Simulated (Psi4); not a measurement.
## C$_{2}$H$_{3}$ClFSi: single-point calculation

The run: single-point calculation of C$_{2}$H$_{3}$ClFSi, multiplicity 2. Method and program: r2SCAN/def2-SVPD, UKS (Psi4 1.11).

The geometry comes from this level: PBE0-D4/def2-TZVP.

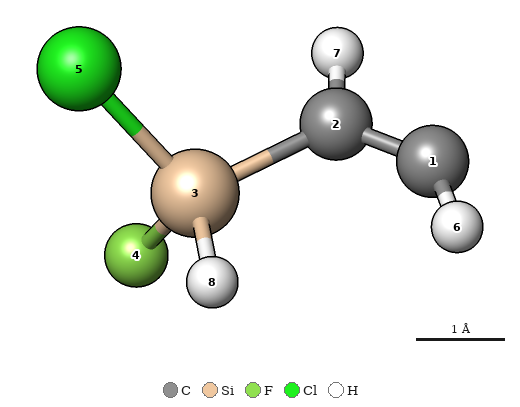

Figure 1. The structure as given in the input (ball-and-stick view, seen at a tilt; atoms are numbered from 1 in the order of the input). Bond lengths as drawn: Cl–Si 2.04 Å, C–C 1.30 Å, C–H 1.08 to 1.09 Å, C–Si 1.85 Å, F–Si 1.59 Å and H–Si 1.47 Å.

### Input (run.py)
```python
import psi4

psi4.set_memory(1600000000)
psi4.set_num_threads(1)
psi4.set_output_file('run.log', False)

mol = psi4.geometry("""
0 2
C     -1.101800    -0.701300    -1.266500
C     -0.005200    -0.822400    -0.570000
Si     0.462700     0.542000     0.586600
F      1.852300     1.181700     0.149400
Cl     0.711000    -0.181800     2.478900
H     -1.894100     0.027200    -1.379300
H      0.625400    -1.708400    -0.655700
H     -0.558200     1.605800     0.600800
symmetry c1
""")

options = {'basis': 'def2-SVPD', 'reference': 'uks', 'scf_type': 'df', 'diis_max_vecs': 4}
psi4.set_options(options)

e_tot, wfn = psi4.energy('r2scan', molecule=mol, return_wfn=True)
print('E =', round(e_tot, 9))
```

Run on 1 thread of Intel Xeon (Sapphire Rapids), 16 GiB of memory available, shared host.

Command:
```bash
python run.py
```

### Output
```
h
    h
    h

    -----------------------------------------------------------------------

    Memory:     1.5 GiB
    Threads:    1
                ecpint, einsums, f̶o̶r̶t̶e̶, gauxc, gcp, g̶d̶m̶a̶, geometric, g̶p̶u̶_̶d̶f̶c̶c̶,
                i̶n̶t̶e̶g̶r̶a̶t̶o̶r̶x̶x̶, i̶p̶i̶, libefp, m̶d̶i̶, m̶p̶2̶d̶, m̶r̶c̶c̶, ooo,
                o̶p̶e̶n̶f̶e̶r̶m̶i̶o̶n̶p̶s̶i̶4̶, pcmsolver, p̶s̶i̶4̶f̶o̶c̶k̶c̶i̶, p̶s̶i̶x̶a̶s̶,
                p̶y̶e̶i̶n̶s̶u̶m̶s̶, r̶e̶s̶p̶, s̶i̶m̶i̶n̶t̶, s̶n̶s̶m̶p̶2̶,
                v̶2̶r̶d̶m̶_̶c̶a̶s̶s̶c̶f̶

   => Loading Basis Set <=

    Name: DEF2-SVPD
    Role: ORBITAL
    Keyword: BASIS

         ---------------------------------------------------------
                                   SCF
                              UKS Reference
                        1 Threads,   1525 MiB Core
         ---------------------------------------------------------

  ==> Geometry <==

    Molecular point group: c1
    Full point group: C1

    Geometry (in Angstrom), charge = 0, multiplicity = 2:

       Center              X                  Y                   Z               Mass
    ------------   -----------------  -----------------  -----------------  -----------------
         C           -1.632905523711    -0.819648692381    -2.023151053163    12.000000000000
         C           -0.536305523711    -0.940748692381    -1.326651053163    12.000000000000
         SI          -0.068405523711     0.423651307619    -0.170051053163    27.976926534650
         F            1.321194476289     1.063351307619    -0.607251053163    18.998403162730
         CL           0.179894476289    -0.300148692381     1.722248946837    34.968852682000
         H           -2.425205523711    -0.091148692381    -2.135951053163     1.007825032230
         H            0.094294476289    -1.826748692381    -1.412351053163     1.007825032230
         H           -1.089305523711     1.487451307619    -0.155851053163     1.007825032230

  Running in c1 symmetry.

  Rotational constants: A =      0.15420  B =      0.07490  C =      0.05540 [cm^-1]
  Rotational constants: A =   4622.71793  B =   2245.37186  C =   1660.79241 [MHz]
  Nuclear repulsion =  267.537657292143024

  Charge       = 0
  Multiplicity = 2
  Electrons    = 55
  Nalpha       = 28
  Nbeta        = 27

  ==> Algorithm <==

  SCF Algorithm Type is DF.
  DIIS enabled.
  MOM disabled.
  Fractional occupation disabled.
  Guess Type is SAD.
  Energy threshold   = 1.00e-06
  Density threshold  = 1.00e-06
  Integral threshold = 1.00e-12

  ==> Primary Basis <==

  Basis Set: DEF2-SVPD
    Blend: DEF2-SVPD
    Number of shells: 58
    Number of basis functions: 138
    Number of Cartesian functions: 148
    Spherical Harmonics?: true
    Max angular momentum: 2

  ==> DFT Potential <==

   => LibXC <=

    Version 7.1.2

   => Composite Functional: R2SCAN <=

    r2SCAN Meta-GGA XC Functional  (0.1021/acs.jpclett.0c02405)

    Deriv               =              1
    GGA                 =           TRUE
    Meta                =           TRUE

    Exchange Hybrid     =          FALSE
    MP2 Hybrid          =          FALSE

   => Exchange Functionals <=

    1.0000   XC_MGGA_X_R2SCAN

   => Correlation Functionals <=

    1.0000   XC_MGGA_C_R2SCAN

   => LibXC Density Thresholds  <==

    XC_MGGA_C_R2SCAN:  1.00E-15
    XC_MGGA_X_R2SCAN:  1.00E-11

   => Molecular Quadrature <=

    Radial Scheme          =       TREUTLER
    Pruning Scheme         =           NONE
    Nuclear Scheme         =       TREUTLER

    Blocking Scheme        =         OCTREE
    BS radius alpha        =              1
    Pruning alpha          =              1
    Radial Points          =             75
    Spherical Points       =            302
    Total Points           =         173465
    Total Blocks           =           1353
    Max Points             =            256
    Max Functions          =            135
    Weights Tolerance      =       1.00E-15

   => Loading Basis Set <=

    Name: (DEF2-SVPD AUX)
    Role: JKFIT
    Keyword: DF_BASIS_SCF

  ==> Integral Setup <==

  DFHelper Memory: AOs need 0.081 GiB; user supplied 0.081 GiB.
  SCF_SUBTYPE=INCORE selected. In-core MEM_DF algorithm will be used.
  Using in-core AOs.

  ==> MemDFJK: Density-Fitted J/K Matrices <==

    J tasked:                   Yes
    K tasked:                    No
    wK tasked:                   No
    Memory [MiB]:                83
    Algorithm:                 Core
    Schwarz Cutoff:           1E-12
    Mask sparsity (%):       1.3968
    Fitting Condition:        1E-10

   => Auxiliary Basis Set <=

  Basis Set: (DEF2-SVPD AUX)
    Blend: DEF2-UNIVERSAL-JKFIT
    Number of shells: 169
    Number of basis functions: 537
    Number of Cartesian functions: 641
    Spherical Harmonics?: true
    Max angular momentum: 4

  Cached 50.0% of DFT collocation blocks in 0.727 [GiB].

  Minimum eigenvalue in the overlap matrix is 1.4707697784E-04.
  Reciprocal condition number of the overlap matrix is 1.6707419377E-05.
    Using symmetric orthogonalization.

  ==> Pre-Iterations <==

  SCF Guess: Superposition of Atomic Densities via on-the-fly atomic UHF (no occupation information).

   -------------------------
    Irrep   Nso     Nmo
   -------------------------
     A        138     138
   -------------------------
    Total     138     138
   -------------------------

  ==> Iterations <==

                           Total Energy        Delta E     RMS |[F,P]|

   @DF-UKS iter SAD:  -926.67105314070977   -9.26671e+02   0.00000e+00
   @DF-UKS iter   1:  -926.81306602578729   -1.42013e-01   5.13966e-03 ADIIS/DIIS
   @DF-UKS iter   2:  -926.59494675986537    2.18119e-01   7.01604e-03 ADIIS/DIIS
   @DF-UKS iter   3:  -927.06109618291737   -4.66149e-01   1.04389e-03 ADIIS/DIIS
   @DF-UKS iter   4:  -927.06780209950762   -6.70592e-03   5.60412e-04 ADIIS/DIIS
   @DF-UKS iter   5:  -927.07070194790492   -2.89985e-03   2.17814e-04 ADIIS/DIIS
   @DF-UKS iter   6:  -927.07119458700140   -4.92639e-04   7.85244e-05 DIIS
   @DF-UKS iter   7:  -927.07126403539519   -6.94484e-05   3.20499e-05 DIIS
   @DF-UKS iter   8:  -927.07128217922173   -1.81438e-05   1.89266e-05 DIIS
   @DF-UKS iter   9:  -927.07129013264239   -7.95342e-06   1.24917e-05 DIIS
   @DF-UKS iter  10:  -927.07129636008858   -6.22745e-06   8.48069e-06 DIIS
   @DF-UKS iter  11:  -927.07129821179956   -1.85171e-06   9.53539e-06 DIIS
   @DF-UKS iter  12:  -927.07129964925946   -1.43746e-06   6.29869e-06 DIIS
   @DF-UKS iter  13:  -927.07130037640184   -7.27142e-07   3.42820e-06 DIIS
   @DF-UKS iter  14:  -927.07130046946349   -9.30617e-08   3.04901e-06 DIIS
   @DF-UKS iter  15:  -927.07130062342571   -1.53962e-07   1.53912e-06 DIIS
   @DF-UKS iter  16:  -927.07130068557240   -6.21467e-08   1.20063e-06 DIIS
   @DF-UKS iter  17:  -927.07130071466270   -2.90903e-08   1.07315e-06 DIIS
   @DF-UKS iter  18:  -927.07130074107670   -2.64140e-08   6.67314e-07 DIIS
  Energy and wave function converged.

  ==> Post-Iterations <==

   Electrons on quadrature grid:
      Nalpha   =   27.9999953809 ; deviation = -4.619e-06
      Nbeta    =   26.9999943789 ; deviation = -5.621e-06
      Ntotal   =   54.9999897598 ; deviation = -1.024e-05

   @Spin Contamination Metric:   1.431437672E-02
   @S^2 Expected:                7.500000000E-01
   @S^2 Observed:                7.643143767E-01
   @S   Expected:                5.000000000E-01
   @S   Observed:                5.000000000E-01

    Orbital Energies [Eh]
    ---------------------

    Alpha Occupied:

       1A   -101.189038     2A    -65.915734     3A    -24.511306
       4A    -10.109166     5A    -10.074535     6A     -9.386620
       7A     -7.134793     8A     -7.128684     9A     -7.128551
      10A     -5.293396    11A     -3.640844    12A     -3.638888
      13A     -3.635949    14A     -1.149199    15A     -0.806911
      16A     -0.758403    17A     -0.569676    18A     -0.525998
      19A     -0.448996    20A     -0.443026    21A     -0.433731
      22A     -0.421119    23A     -0.380920    24A     -0.355775
      25A     -0.325031    26A     -0.312992    27A     -0.295625
      28A     -0.226752

    Alpha Virtual:

      29A     -0.071548    30A      0.007536    31A      0.017444
      32A      0.038625    33A      0.042326    34A      0.061837
      35A      0.068883    36A      0.090476    37A      0.099032
      38A      0.110530    39A      0.114365    40A      0.126602
      41A      0.154081    42A      0.161689    43A      0.163564
      44A      0.177876    45A      0.180303    46A      0.200868
      47A      0.216787    48A      0.222379    49A      0.229548
      50A      0.252247    51A      0.255299    52A      0.264040
      53A      0.271769    54A      0.282370    55A      0.303261
      56A      0.314416    57A      0.317804    58A      0.323807
      59A      0.334320    60A      0.353205    61A      0.362013
      62A      0.370018    63A      0.372104    64A      0.374133
      65A      0.393005    66A      0.432168    67A      0.443554
      68A      0.447265    69A      0.466871    70A      0.478241
      71A      0.479421    72A      0.493385    73A      0.500177
      74A      0.506881    75A      0.526031    76A      0.541173
      77A      0.567499    78A      0.646451    79A      0.655645
      80A      0.665201    81A      0.686514    82A      0.714271
      83A      0.722687    84A      0.742288    85A      0.797101
      86A      0.799743    87A      0.824275    88A      0.837350
      89A      0.866202    90A      0.888691    91A      0.907596
      92A      0.928751    93A      0.947154    94A      0.959372
      95A      0.983894    96A      0.987713    97A      1.001723
      98A      1.011022    99A      1.026452   100A      1.044785
     101A      1.071869   102A      1.080981   103A      1.112136
     104A      1.143022   105A      1.186140   106A      1.206813
     107A      1.246438   108A      1.269154   109A      1.282504
     110A      1.445031   111A      1.510644   112A      1.535570
     113A      1.572267   114A      1.613397   115A      1.663932
     116A      1.786710   117A      1.796253   118A      1.798403
     119A      1.823464   120A      1.851081   121A      1.939136
     122A      1.956599   123A      1.966699   124A      2.142647
     125A      2.180135   126A      2.256861   127A      2.270178
     128A      2.338724   129A      2.406912   130A      2.541891
     131A      2.932977   132A      3.022359   133A      3.300398
     134A      3.343702   135A      3.359615   136A      3.374720
     137A      3.386528   138A      3.586458

    Beta Occupied:

       1A   -101.188915     2A    -65.915200     3A    -24.510990
       4A    -10.091296     5A    -10.076388     6A     -9.386551
       7A     -7.134539     8A     -7.128635     9A     -7.128453
      10A     -5.292849    11A     -3.640277    12A     -3.638204
      13A     -3.634911    14A     -1.148640    15A     -0.806002
      16A     -0.740605    17A     -0.548813    18A     -0.521103
      19A     -0.443555    20A     -0.436588    21A     -0.432102
      22A     -0.413057    23A     -0.371196    24A     -0.353273
      25A     -0.323802    26A     -0.309627    27A     -0.289279

    Beta Virtual:

      28A     -0.107662    29A     -0.054689    30A      0.012097
      31A      0.018522    32A      0.043087    33A      0.046072
      34A      0.072541    35A      0.075704    36A      0.095366
      37A      0.103132    38A      0.113124    39A      0.118137
      40A      0.130192    41A      0.165023    42A      0.167212
      43A      0.167867    44A      0.182800    45A      0.190165
      46A      0.206889    47A      0.221781    48A      0.233026
      49A      0.240924    50A      0.255701    51A      0.261579
      52A      0.273997    53A      0.278307    54A      0.288691
      55A      0.313403    56A      0.317726    57A      0.324710
      58A      0.330178    59A      0.342423    60A      0.364289
      61A      0.372096    62A      0.375413    63A      0.380738
      64A      0.393841    65A      0.401991    66A      0.444326
      67A      0.450633    68A      0.463638    69A      0.475558
      70A      0.488089    71A      0.491073    72A      0.501929
      73A      0.508203    74A      0.521111    75A      0.539576
      76A      0.561103    77A      0.579496    78A      0.649324
      79A      0.661413    80A      0.669902    81A      0.690634
      82A      0.719491    83A      0.727855    84A      0.746019
      85A      0.805136    86A      0.810211    87A      0.830194
      88A      0.850926    89A      0.873464    90A      0.896428
      91A      0.913281    92A      0.942725    93A      0.957600
      94A      0.966665    95A      0.986957    96A      0.989750
      97A      1.007590    98A      1.018461    99A      1.040659
     100A      1.054417   101A      1.082479   102A      1.109825
     103A      1.124731   104A      1.152081   105A      1.189971
     106A      1.215842   107A      1.252227   108A      1.278408
     109A      1.287147   110A      1.452930   111A      1.516792
     112A      1.543023   113A      1.590957   114A      1.624225
     115A      1.696710   116A      1.800094   117A      1.805934
     118A      1.815182   119A      1.839607   120A      1.865158
     121A      1.958010   122A      1.975353   123A      1.994250
     124A      2.144649   125A      2.208689   126A      2.268705
     127A      2.286974   128A      2.351397   129A      2.436490
     130A      2.555248   131A      2.956000   132A      3.044846
     133A      3.321015   134A      3.344102   135A      3.360533
     136A      3.376167   137A      3.387746   138A      3.587885

    Final Occupation by Irrep:
              A
    DOCC [    27 ]
    SOCC [     1 ]
    NA   [    28 ]
    NB   [    27 ]

  @DF-UKS Final Energy:  -927.07130074107670

   => Energetics <=

    Nuclear Repulsion Energy =            267.5376572921430238
    One-Electron Energy =               -1811.4192621123308982
    Two-Electron Energy =                 688.2432331594750394
    DFT Exchange-Correlation Energy =     -71.4329290803638202
    Empirical Dispersion Energy =           0.0000000000000000
    VV10 Nonlocal Energy =                  0.0000000000000000
    Total Energy =                       -927.0713007410766977

  UHF NO Occupations:
  HONO-2 :   26  A 1.9985528
  HONO-1 :   27  A 1.9950985
  HONO-0 :   28  A 1.0000000
  LUNO+0 :   29  A 0.0049015
  LUNO+1 :   30  A 0.0014472
  LUNO+2 :   31  A 0.0004974
  LUNO+3 :   32  A 0.0001860

Computation Completed

Properties will be evaluated at   0.000000,   0.000000,   0.000000 [a0]

Properties computed using the SCF density matrix

 Multipole Moments:

 ------------------------------------------------------------------------------------
     Multipole            Electronic (a.u.)      Nuclear  (a.u.)        Total (a.u.)
 ------------------------------------------------------------------------------------

 L = 1.  Multiply by 2.5417464519 to convert [e a0] to [Debye]
 Dipole X            :          4.0660367           -4.6188758           -0.5528391
 Dipole Y            :          1.0712139           -1.1226449           -0.0514310
 Dipole Z            :          4.1263446           -4.4799887           -0.3536441
 Magnitude           :                                                    0.6582859

 ------------------------------------------------------------------------------------

	total time  =         49 seconds =       0.82 minutes
```

### Standard output
```
E = -927.071300741
```

### Summary

```json
{"quantity": "outcome", "value": "converged"}
{"quantity": "total energy", "value": "−927.071301 hartree"}
{"quantity": "basis functions", "value": "138"}
{"quantity": "⟨S²⟩", "value": "0.764"}
{"quantity": "dipole moment", "value": "1.67 D"}
{"quantity": "wall time", "value": "50 s"}
{"quantity": "peak memory", "value": "1 GiB"}
```
